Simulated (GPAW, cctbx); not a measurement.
# Structure factors of KMnF₃ by PBE, LDA and RPBE

KMnF₃ (space group Pm3̄m, No. 221), with a = 4.243 Å. The same cell was run with PBE, LDA and RPBE in GPAW, and the bars show how far three structure factors of the conventional cell lie from those by PBE. The geometry is the one relaxed with PBE. The run is spin-polarised and started ferromagnetic. Core electrons are frozen as in free atoms.

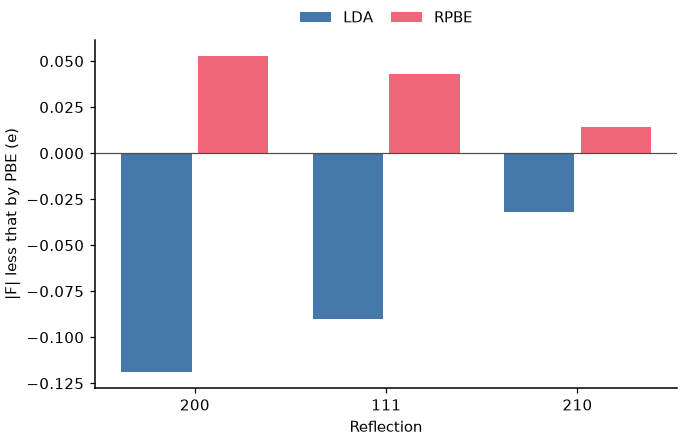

```
functional  F(200) (e)  F(111) (e)  F(210) (e)
       PBE      49.245      15.136      10.793
       LDA      49.126      15.046      10.761
      RPBE      49.298      15.179      10.807
```

The largest difference is −0.119 e, by LDA on 200. For comparison, bonding itself changes |F| of 200 by 0.673 e with PBE, so the choice of functional is a small correction to it. The run says nothing on whether this crystal structure is the stable one.

Unless a measurement is named, the values are calculated.

What the underlying runs cost (KMnF3), on shared hosts:

| program | run | level | atoms | k-mesh | cutoff | hardware | runs | wall time |
| --- | --- | --- | --- | --- | --- | --- | --- | --- |
| GPAW | SCF and density | PBE, spin-polarised | 5 | 5×5×5 | 550 eV | 4 MPI ranks of Intel Xeon Platinum 8488C (Sapphire Rapids) | 1 | 13 s |
| cctbx | structure factors | – | – | – | – | 1 thread of Intel Xeon Platinum 8488C (Sapphire Rapids) | 3 | 0.27 to 0.37 s each |
| GPAW | SCF and density | LDA, spin-polarised | 5 | 5×5×5 | 550 eV | 4 MPI ranks of Intel Xeon Platinum 8488C (Sapphire Rapids) | 1 | 11 s |
| GPAW | SCF and density | RPBE, spin-polarised | 5 | 5×5×5 | 550 eV | 4 MPI ranks of Intel Xeon Platinum 8488C (Sapphire Rapids) | 1 | 13 s |

Each time is that of one step. Some steps read the files of earlier runs, which need not all be listed here.
